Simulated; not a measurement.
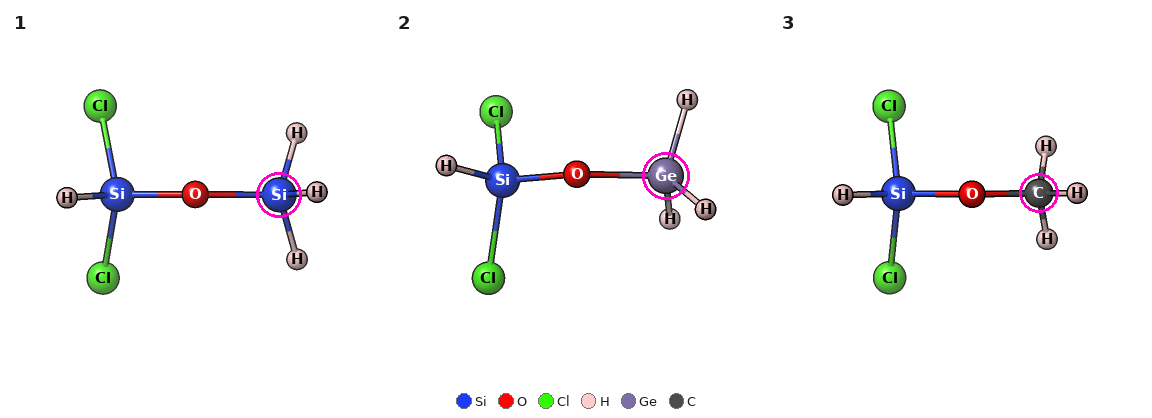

3 molecules with one skeleton, seen from the same side and at one scale; the atom that differs is circled. Each species is neutral and a spin singlet. Computed geometries: PBE0-D4/def2-TZVP optimisations, one conformation each. Properties computed with an electronic-structure code.

One atom differs, called X below: Si in panel 1, Ge in panel 2, C in panel 3. Their formulas are Cl2H4OSi2 (`[SiH3]O[SiH](Cl)Cl`), Cl2GeH4OSi (`Cl[SiH](Cl)[O][GeH3]`), CH4Cl2OSi (`CO[SiH](Cl)Cl`).

**Rank them by the HOMO–LUMO gap, lowest first (PBE0-D4/def2-TZVPP).**

2 (Ge), 1 (Si), 3 (C).

**Rank them by the HOMO energy (Kohn–Sham orbital), lowest first (PBE0-D4/def2-TZVPP).**

1 (Si), 2 (Ge), 3 (C).

Give the values. With PBE0-D4/def2-TZVP: mean length of X–H (Å), length of X–O (Å), mean angle O–X–H (°). With PBE0-D4/def2-TZVPP: HOMO energy (Kohn–Sham orbital) (eV), HOMO–LUMO gap (eV). With r2SCAN-D4/def2-TZVPP: dipole moment (D).

```json
{"quantity": "mean length of X–H (Å)", "1 (Si)": "1.482", "2 (Ge)": "1.532", "3 (C)": "1.092"}
{"quantity": "length of X–O (Å)", "1 (Si)": "1.649", "2 (Ge)": "1.792", "3 (C)": "1.415"}
{"quantity": "mean angle O–X–H (°)", "1 (Si)": "108.8", "2 (Ge)": "106.6", "3 (C)": "109.8"}
{"quantity": "HOMO energy (Kohn–Sham orbital) (eV)", "1 (Si)": "−9.18", "2 (Ge)": "−8.98", "3 (C)": "−8.89"}
{"quantity": "HOMO–LUMO gap (eV)", "1 (Si)": "9.08", "2 (Ge)": "8.74", "3 (C)": "9.49"}
{"quantity": "dipole moment (D)", "1 (Si)": "1.15", "2 (Ge)": "2.02", "3 (C)": "1.41"}
```

Wall time of the runs with 9 atoms in the input: PBE0-D4/def2-TZVPP single point (3 runs), 2.7 to 4.2 s each; r2SCAN-D4/def2-TZVPP single point (3 runs), 3.2 to 4.9 s each; PBE0-D4/def2-TZVP relaxation (3 runs), 23 to 35 s each. They ran on 4 threads of AMD EPYC 7B13 or Arm Neoverse V1 (where recorded). Each time covers all that its run computed. Some hosts were shared, and the program was a development build.
